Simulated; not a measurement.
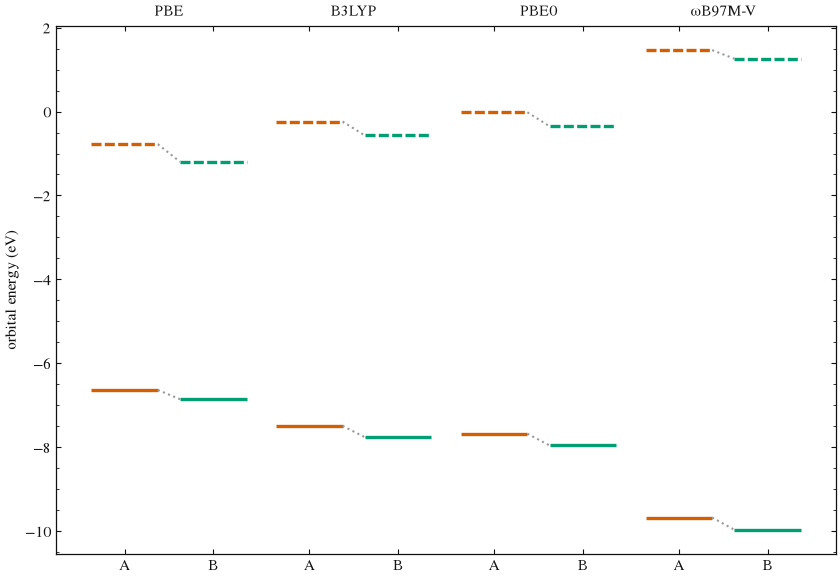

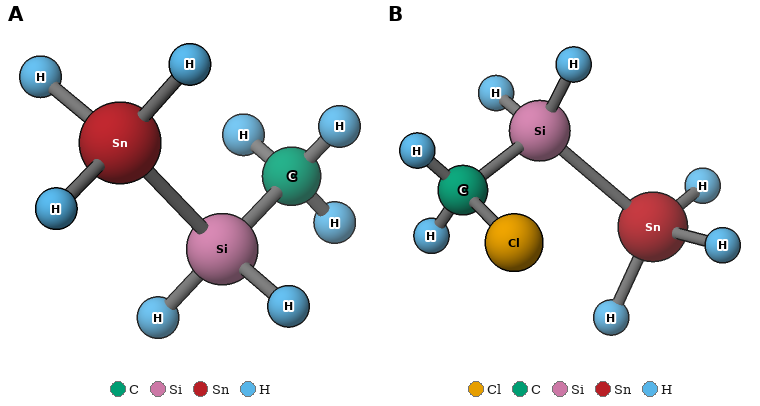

One change: A, CH₈SiSn (SMILES C[SiH2][SnH3]), becomes B, CH₇ClSiSn (SMILES ClC[SiH2][SnH3]). H on C is replaced by Cl. HOMO (solid) and LUMO (dashed) computed in def2-TZVPP at PBE0-D4/def2-TZVP geometries, both minima by their frequencies, gas phase. Empty levels above zero depend strongly on the basis.

### What does the change do to HOMO and LUMO?

PBE: the HOMO falls by 0.22 eV, the LUMO falls by 0.42 eV, and the separation goes from 5.86 to 5.66 eV. B3LYP: the HOMO falls by 0.27 eV, the LUMO falls by 0.33 eV, and the separation goes from 7.25 to 7.19 eV. PBE0: the HOMO falls by 0.28 eV, the LUMO falls by 0.33 eV, and the separation goes from 7.66 to 7.61 eV. ωB97M-V: the HOMO falls by 0.29 eV, the LUMO falls by 0.20 eV, and the separation goes from 11.14 to 11.23 eV.

### Do the functionals agree on the effect?

They agree on the direction for both levels; the HOMO shift lies between −0.29 and −0.22 eV and the LUMO shift between −0.42 and −0.20 eV, while the separations themselves differ by up to 5.6 eV between functionals.

Caveats: core potentials past krypton; spin-orbit coupling is left out, and with Sn it can shift these values; one conformer of each flexible molecule.
